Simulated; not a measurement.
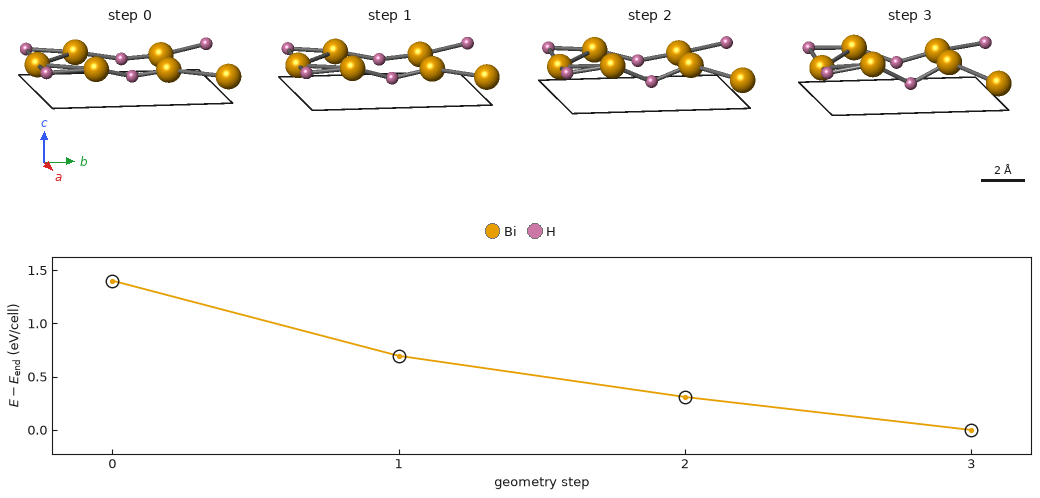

Frames of a relaxation of a free-standing layer of Bi3H2 (a generated structure, set up in P1) (coarse preliminary run), marked on the history of the run. A ball-and-stick model of the cell of the calculation, outlined in the plane, without the vacuum, seen slightly off an axis.

All numbers below come from DFT PBE, scalar-relativistic, plane waves, PAW. Settings: plane-wave cutoff 420 eV; k-point mesh 4 × 4 × 1; occupations gaussian; smearing width 0.2 eV; no spin polarisation; cell and atoms relaxed; force threshold 0.025 eV/Å; at most 60 steps.

Q: What happens along the run?

A: The run was cut off at its time limit before the relaxation converged, so the last structure is only a point on the way. The energy falls by 1.402 eV per cell of the calculation in 3 geometry steps. Largest force component: 2.1 eV/Å at the start, 0.34 eV/Å at the end. The largest move relative to the cell and the layer's centre is that of a Bi atom, 0.46 Å at 40° to the normal (−c side). By element the largest moves are Bi 0.46 Å, H 0.36 Å. In the plane the drawn cell goes a 9.120 → 9.036 Å (−0.9 %), b 8.613 → 8.448 Å (−1.9 %). Near-neighbour distances that change, for instance: Bi–H 1.809 → 2.176 Å, Bi–H 1.764 → 2.113 Å, Bi–Bi 3.094 → 3.308 Å, Bi–Bi 3.580 → 3.376 Å. Among the angles between lasting bonds that change: Bi–H–Bi 157.0° → 125.6°, Bi–Bi–H 138.2° → 112.2°, Bi–H–Bi 166.2° → 144.2°. The program noted that it reset the height of the cell. Cost: 9.1 min on 1 thread of Intel(R) Xeon(R) Processor @ 2.70GHz, with other jobs on the host, peak memory 1.8 GiB. From step 0 to 1: Bi atoms move most (0.19 Å), energy −0.706 eV per cell of the calculation. From step 1 to 2: Bi atoms move most (0.20 Å), energy −0.386 eV per cell of the calculation. From step 2 to 3: a Bi atom moves most (0.19 Å), energy −0.310 eV per cell of the calculation.
